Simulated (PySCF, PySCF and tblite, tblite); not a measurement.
# C7H7NO2: conformers and averaged spectra, part 2 of 2

PySCF and tblite. Atoms count from 0. The steps go on from the part before.

## 5. Averages: properties at B97-2/6-31G*

The job: settings as JSON, then the geometry in Å.

```
{"job": {"study": "conf", "smiles": "C=C/C=N\\C1=COC(=O)C1", "search": {"seed": 8373, "n_embed": 90, "ff_keep": 18, "window": 1.0, "nmax": 10, "temps": [100, 180, 298.15, 500, 800], "t_ref": 298.15, "order": 0.002, "w0": 50.0}, "level": {"nmr": {"xc": "B97-2", "basis": "6-31G*"}, "sp": {"xc": "B3LYP", "basis": "def2-SVP"}}, "kind": "conf"}, "charge": 0, "multiplicity": 1}
C     -3.349112    -0.234913    -0.478638
C     -2.030994    -0.220141    -0.297618
C     -1.425986    -0.253111     1.016351
N     -0.189906    -0.176597     1.307716
C      0.822557     0.114336     0.452140
C      0.939768     1.096696    -0.461235
O      2.208430     1.193736    -0.984153
C      2.993266     0.234319    -0.435752
O      4.137117     0.073176    -0.743412
C      2.168057    -0.543014     0.575346
H     -3.790842    -0.226700    -1.460249
H     -4.030546    -0.243709     0.356564
H     -1.354335    -0.198681    -1.141507
H     -2.092815    -0.406998     1.859107
H      0.245408     1.851124    -0.777914
H      2.585740    -0.441822     1.577880
H      2.157195    -1.605670     0.328722
```

The program printed:

```text
conformer  sym    E(xTB)   E(DFT)   G(298.15 K)  weight  dipole/D
    1     C1      0.000    0.000    0.000   1.0000    4.725

mean shielding (ppm) by class
class atoms           100 K      180 K   298.15 K      500 K      800 K
  0 C  0             72.808     72.808     72.808     72.808     72.808
  1 C  1             75.776     75.776     75.776     75.776     75.776
  2 C  2             47.136     47.136     47.136     47.136     47.136
  3 N  3            -43.122    -43.122    -43.122    -43.122    -43.122
  4 C  4             70.672     70.672     70.672     70.672     70.672
  5 C  5             76.103     76.103     76.103     76.103     76.103
  6 O  6             97.156     97.156     97.156     97.156     97.156
  7 C  7             34.173     34.173     34.173     34.173     34.173
  8 O  8             -58.22     -58.22     -58.22     -58.22     -58.22
  9 C  9            158.381    158.381    158.381    158.381    158.381
 10 H  10            26.717     26.717     26.717     26.717     26.717
 11 H  11             26.68      26.68      26.68      26.68      26.68
 12 H  12            25.665     25.665     25.665     25.665     25.665
 13 H  13            24.607     24.607     24.607     24.607     24.607
 14 H  14            26.372     26.372     26.372     26.372     26.372
 15 H  15,16         29.399     29.399     29.399     29.399     29.399
```

Wall time 79 s (1 thread of Arm Neoverse N1, shared host). This counts the runs that the step sums up.

The search (ETKDG and KDG, MMFF94s, GFN2-xTB) embedded 90 structures, kept 4 distinct ones after the force field and 3 after xTB; 1 was carried on (window 1.0 kcal/mol at the search's own energies). Energies: B3LYP/def2-SVP with D3(BJ).

Conformer by conformer (298 K):

```tsv
no.	group	mirror pair	ΔE xTB	ΔE DFT	ΔG	weight (%)	μ (D)	C0–C1–C2–N3 (°)	C2–N3–C4–C9 (°)	A, B, C (GHz)
1	C1	yes	0.00	0.00	0.00	100.0	4.72	-176	-144	4.20, 0.66, 0.60
```

Energies in kcal/mol. ΔG holds xTB vibrations and rotation, symmetry numbers and mirror pairs.

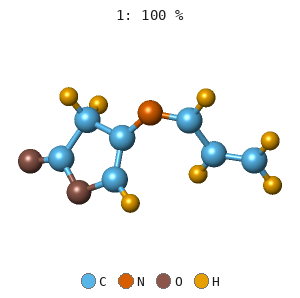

The one conformer.

Shifts against references run at the same level ($^{1}$H TMS 32.53, $^{13}$C TMS 195.5, $^{15}$N NH3 259.4, $^{17}$O H2O 323.6 ppm of shielding), by class of atoms, at 298 K:

```tsv
atoms	environment	average
C7	ester carbonyl carbon	161.3
C2	C=N carbon	148.3
C4	β carbon of an enol-ether or enamine type C=C	124.8
C0	terminal =CH2 carbon	122.7
C1	alkene CH	119.7
C5	alkene carbon bearing oxygen	119.4
C9	sp3 CH2 α to a carbonyl	37.1
H13	hydrogen on a C=N carbon	7.92
H12	hydrogen on an alkene CH	6.87
H14	hydrogen on an alkene carbon bearing oxygen	6.16
H11	hydrogen on a terminal =CH2 carbon	5.85
H10	hydrogen on a terminal =CH2 carbon	5.81
H15, H16	hydrogen on an sp3 CH2 α to a carbonyl	3.13
N3	imine nitrogen	302.5
O8	ester carbonyl oxygen	381.9
O6	ester alkoxy oxygen	226.5
```

Effective distances for nuclear Overhauser effects, ⟨r⁻⁶⟩^(−1/6) over all pairs of two classes (Å): H10···H11 1.83; H10···H12 2.46; H11···H13 2.46; H12···H14 2.63; H11···H12 3.07; H12···H13 3.10; H10···H13 3.73.

## 6. Shieldings, conformer 1: HCTH407/def2-SVP

The job: settings as JSON, then the geometry in Å.

```
{"job": {"xc": "HCTH407", "basis": "def2-SVP", "grid": 3, "kind": "nmr", "pop": false}, "charge": 0, "multiplicity": 1}
C     -3.280791    -0.226077    -0.518472
C     -1.969870    -0.236015    -0.275516
C     -1.423105    -0.254171     1.071493
N     -0.189046    -0.156862     1.393913
C      0.812236     0.130756     0.494758
C      0.888351     1.113322    -0.416341
O      2.134344     1.179074    -1.006072
C      2.942795     0.219928    -0.487411
O      4.068414     0.033391    -0.832758
C      2.153486    -0.540754     0.569152
H     -3.676070    -0.229254    -1.524841
H     -4.013367    -0.200716     0.278183
H     -1.259862    -0.250210    -1.097494
H     -2.131227    -0.409477     1.884563
H      0.190493     1.878776    -0.714490
H      2.623997    -0.435356     1.548676
H      2.122223    -1.604324     0.326003
```

The program printed:

```text
coarse grid: 15176 points
cycle   1  E = -475.3807311575  dE =  1.547e+00  |g| = 1.019e+00  |ddm| = 4.834e+00
cycle   2  E = -473.6012816114  dE =  1.779e+00  |g| = 2.758e+00  |ddm| = 3.937e+00
cycle   3  E = -475.4141532767  dE = -1.813e+00  |g| = 8.275e-01  |ddm| = 3.504e+00
cycle   4  E = -475.5869278175  dE = -1.728e-01  |g| = 2.212e-01  |ddm| = 1.186e+00
cycle   5  E = -475.5859128670  dE =  1.015e-03  |g| = 2.121e-01  |ddm| = 4.311e-01
cycle   6  E = -475.5964350939  dE = -1.052e-02  |g| = 6.961e-02  |ddm| = 2.793e-01
cycle   7  E = -475.5976220702  dE = -1.187e-03  |g| = 2.328e-02  |ddm| = 9.280e-02
cycle   8  E = -475.5977330960  dE = -1.110e-04  |g| = 9.565e-03  |ddm| = 2.876e-02
cycle   9  E = -475.5977545227  dE = -2.143e-05  |g| = 4.311e-03  |ddm| = 1.689e-02
cycle  10  E = -475.5977592806  dE = -4.758e-06  |g| = 1.413e-03  |ddm| = 6.352e-03
final grid: 209552 points
cycle  11  E = -475.6792844219  dE = -9.580e-05  |g| = 1.115e-02  |ddm| = 8.604e-02
cycle  12  E = -475.6791449321  dE =  1.395e-04  |g| = 2.675e-02  |ddm| = 4.153e-02
cycle  13  E = -475.6793059044  dE = -1.610e-04  |g| = 4.742e-03  |ddm| = 3.344e-02
cycle  14  E = -475.6793116788  dE = -5.774e-06  |g| = 1.139e-03  |ddm| = 5.506e-03
cycle  15  E = -475.6793119562  dE = -2.774e-07  |g| = 4.124e-04  |ddm| = 1.532e-03
cycle  16  E = -475.6793119890  dE = -3.273e-08  |g| = 1.686e-04  |ddm| = 5.242e-04
cycle  17  E = -475.6793119964  dE = -7.403e-09  |g| = 3.506e-05  |ddm| = 2.331e-04
cycle  18  E = -475.6793119967  dE = -3.556e-10  |g| = 1.320e-05  |ddm| = 6.449e-05
converged SCF energy = -475.6793119967

GIAO shielding tensors (ppm)
atom      isotropic    diamagn.    paramagn.     s11        s22        s33       span
  0 C       69.084     249.609    -180.525    -29.048     62.226    174.073    203.122
  1 C       68.656     257.626    -188.970    -32.135     62.592    175.511    207.646
  2 C       40.500     252.810    -212.310    -36.621     34.958    123.162    159.783
  3 N      -60.288     325.695    -385.983   -334.850    -76.607    230.593    565.443
  4 C       62.275     262.526    -200.251     -8.316     73.016    122.125    130.441
  5 C       71.374     255.770    -184.395     18.129     83.419    112.576     94.447
  6 O       79.591     401.171    -321.580    -82.048    126.467    194.353    276.400
  7 C       30.177     256.943    -226.766    -54.164     62.106     82.588    136.752
  8 O      -60.948     384.337    -445.285   -351.019   -152.340    320.516    671.534
  9 C      154.370     256.524    -102.153    140.194    147.139    175.778     35.583
 10 H       26.019      30.427      -4.409     23.141     25.936     28.979      5.837
 11 H       25.992      30.712      -4.720     22.634     26.174     29.167      6.533
 12 H       24.747      37.320     -12.574     20.531     22.769     30.940     10.409
 13 H       23.974      32.043      -8.069     22.061     23.167     26.694      4.633
 14 H       25.648      35.586      -9.937     23.361     25.649     27.935      4.574
 15 H       28.386      27.838       0.548     25.397     26.958     32.804      7.407
 16 H       28.904      31.756      -2.852     26.089     27.808     32.815      6.726
```

Run time: 69 s. Hardware: 1 thread of Arm Neoverse N1, shared host.

This run: HOMO -5.46 eV, LUMO -2.88 eV; dipole 4.23 D.

## 7. Single-point energy, conformer 1: B97-D/6-31+G*

Changed since step 6:

```diff
@@ -1,2 +1,2 @@
-{"job": {"xc": "HCTH407", "basis": "def2-SVP", "grid": 3, "kind": "nmr", "pop": false}, "charge": 0, "multiplicity": 1}
+{"job": {"xc": "B97-D", "basis": "6-31+G*", "kind": "sp"}, "charge": 0, "multiplicity": 1}
 C     -3.280791    -0.226077    -0.518472
```

The program printed:

```text
coarse grid: 15176 points
cycle   1  E = -475.6568018789  dE =  1.666e+00  |g| = 1.000e+00  |ddm| = 6.265e+00
cycle   2  E = -474.3883928176  dE =  1.268e+00  |g| = 2.515e+00  |ddm| = 8.479e+00
cycle   3  E = -475.7724518683  dE = -1.384e+00  |g| = 6.227e-01  |ddm| = 6.947e+00
cycle   4  E = -475.8595907710  dE = -8.714e-02  |g| = 2.078e-01  |ddm| = 1.761e+00
cycle   5  E = -475.8630292184  dE = -3.438e-03  |g| = 1.426e-01  |ddm| = 7.353e-01
cycle   6  E = -475.8677784245  dE = -4.749e-03  |g| = 4.404e-02  |ddm| = 4.303e-01
cycle   7  E = -475.8682771870  dE = -4.988e-04  |g| = 1.551e-02  |ddm| = 1.473e-01
cycle   8  E = -475.8683334590  dE = -5.627e-05  |g| = 5.528e-03  |ddm| = 4.764e-02
cycle   9  E = -475.8683399289  dE = -6.470e-06  |g| = 2.706e-03  |ddm| = 1.655e-02
final grid: 149472 points
cycle  10  E = -475.7665669325  dE = -9.243e-05  |g| = 8.903e-03  |ddm| = 3.122e-01
cycle  11  E = -475.7664125856  dE =  1.543e-04  |g| = 2.521e-02  |ddm| = 7.666e-02
cycle  12  E = -475.7665854880  dE = -1.729e-04  |g| = 3.572e-03  |ddm| = 5.972e-02
cycle  13  E = -475.7665884589  dE = -2.971e-06  |g| = 8.321e-04  |ddm| = 1.011e-02
cycle  14  E = -475.7665886116  dE = -1.527e-07  |g| = 2.555e-04  |ddm| = 2.546e-03
cycle  15  E = -475.7665886280  dE = -1.638e-08  |g| = 1.020e-04  |ddm| = 9.981e-04
cycle  16  E = -475.7665886304  dE = -2.427e-09  |g| = 2.349e-05  |ddm| = 2.591e-04
cycle  17  E = -475.7665886305  dE = -6.946e-11  |g| = 1.387e-05  |ddm| = 7.645e-05
converged SCF energy = -475.7665886305
```

It took 57 s on 1 thread of Arm Neoverse N1, shared host.

In short: HOMO -5.39 eV, LUMO -2.77 eV; dipole 4.73 D.

## 8. The ensemble: properties at HCTH407/def2-SVP

The job: settings as JSON, then the geometry in Å.

```
{"job": {"study": "conf", "smiles": "C=C/C=N\\C1=COC(=O)C1", "search": {"seed": 8373, "n_embed": 90, "ff_keep": 18, "window": 1.0, "nmax": 10, "temps": [100, 180, 298.15, 500, 800], "t_ref": 298.15, "order": 0.002, "w0": 50.0}, "level": {"nmr": {"xc": "HCTH407", "basis": "def2-SVP", "grid": 3}, "sp": {"xc": "B97-D", "basis": "6-31+G*"}, "alter": {"geometry": "GFN1-xTB"}, "change": "HCTH407/def2-SVP; energies B97-D/6-31+G*; grid level 3; GFN1-xTB geometries", "top": 4}, "kind": "conf"}, "charge": 0, "multiplicity": 1}
C     -3.280791    -0.226077    -0.518472
C     -1.969870    -0.236015    -0.275516
C     -1.423105    -0.254171     1.071493
N     -0.189046    -0.156862     1.393913
C      0.812236     0.130756     0.494758
C      0.888351     1.113322    -0.416341
O      2.134344     1.179074    -1.006072
C      2.942795     0.219928    -0.487411
O      4.068414     0.033391    -0.832758
C      2.153486    -0.540754     0.569152
H     -3.676070    -0.229254    -1.524841
H     -4.013367    -0.200716     0.278183
H     -1.259862    -0.250210    -1.097494
H     -2.131227    -0.409477     1.884563
H      0.190493     1.878776    -0.714490
H      2.623997    -0.435356     1.548676
H      2.122223    -1.604324     0.326003
```

The program printed:

```text
conformer  sym    E(xTB)   E(DFT)   G(298.15 K)  weight  dipole/D
    1     C1      0.000    0.000    0.000   1.0000    4.728

mean shielding (ppm) by class
class atoms           100 K      180 K   298.15 K      500 K      800 K
  0 C  0             69.084     69.084     69.084     69.084     69.084
  1 C  1             68.656     68.656     68.656     68.656     68.656
  2 C  2               40.5       40.5       40.5       40.5       40.5
  3 N  3            -60.288    -60.288    -60.288    -60.288    -60.288
  4 C  4             62.275     62.275     62.275     62.275     62.275
  5 C  5             71.374     71.374     71.374     71.374     71.374
  6 O  6             79.591     79.591     79.591     79.591     79.591
  7 C  7             30.177     30.177     30.177     30.177     30.177
  8 O  8            -60.948    -60.948    -60.948    -60.948    -60.948
  9 C  9             154.37     154.37     154.37     154.37     154.37
 10 H  10            26.019     26.019     26.019     26.019     26.019
 11 H  11            25.991     25.991     25.991     25.991     25.991
 12 H  12            24.747     24.747     24.747     24.747     24.747
 13 H  13            23.974     23.974     23.974     23.974     23.974
 14 H  14            25.648     25.648     25.648     25.648     25.648
 15 H  15,16         28.645     28.645     28.645     28.645     28.645
```

Wall time 2.1 min (1 thread of Arm Neoverse N1, shared host). This counts the runs that the step sums up.

Against the first level, at 298 K (shieldings, ppm; largest changes first):

```tsv
atoms	B97-2/6-31G*	HCTH407/def2-SVP	change
O6	97.2	79.6	-17.6
N3	-43.1	-60.3	-17.2
C4	70.7	62.3	-8.4
C1	75.8	68.7	-7.1
C2	47.1	40.5	-6.6
C5	76.1	71.4	-4.7
C9	158.4	154.4	-4.0
C7	34.2	30.2	-4.0
C0	72.8	69.1	-3.7
O8	-58.2	-60.9	-2.7
```

Weights: from B3LYP/def2-SVP energies 1: 100 %; from B97-D/6-31+G* energies 1: 100 % (with a dispersion term where the level has one and the same thermal terms, so they don't follow from the SCF energies alone). Times: 79 s and 2.1 min.

## 9. Summary of results

What follows sums up all 2 parts.

```
                               quantity                                                 value
                             conformers  1; the first in weight is no. 1 (C1), 100 % at 298 K
                root-mean-square dipole                                                4.72 D
averaged $^{13}$C shifts (B97-2/6-31G*)    161.3, 148.3, 124.8, 122.7, 119.7, 119.4, 37.1 ppm
 averaged $^{1}$H shifts (B97-2/6-31G*)                7.92, 6.87, 6.16, 5.85, 5.81, 3.13 ppm
```

In words: The search found one conformer in the window, so the averages are its own values. Between B97-2/6-31G* and HCTH407/def2-SVP, O6 changes most, by 17.6 ppm of raw shielding (the geometries differ too).
